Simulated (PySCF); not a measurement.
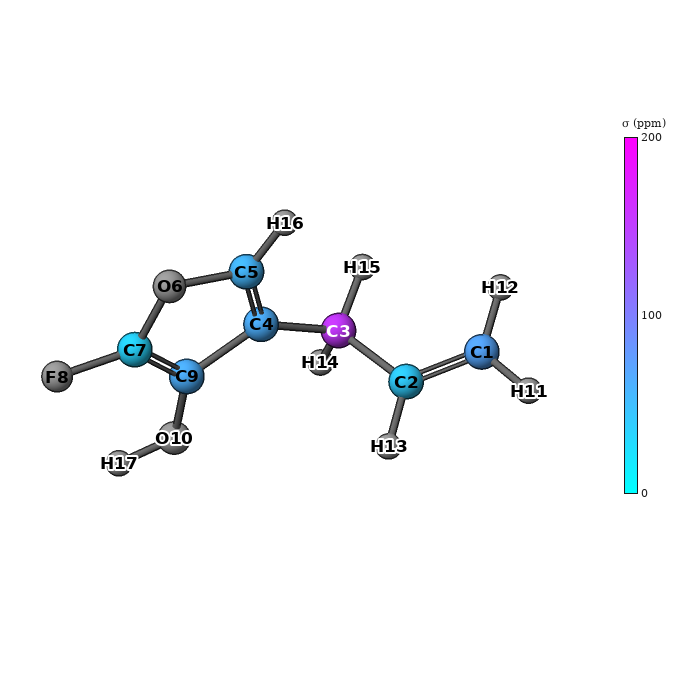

Atoms are coloured by their isotropic NMR shieldings (C only, the others grey). The computed structure is the end point of a GFN2-xTB optimisation. No frequency run is at hand to confirm it as a minimum. Level of theory: GIAO PBE0/pcSseg-1 NMR shielding, non-relativistic, gas phase (PySCF 2.14.0).

> Which C atom is the most shielded (lowest chemical shift)?

C3 (155.2 ppm).

> Which C atom is the least shielded (highest chemical shift)?

C7 (32.1 ppm).

> How wide is the range of C shifts?

123.1 ppm.

Give the isotropic NMR shieldings of the C atoms atom by atom.

```
atom  σ (ppm)
  C1     68.3
  C2     38.7
  C3    155.2
  C4     61.3
  C5     55.2
  C7     32.1
  C9     61.7
```

The PBE0/pcSseg-1 NMR shielding run behind this (17 atoms in its input) took 36 s on one thread (processor not recorded).
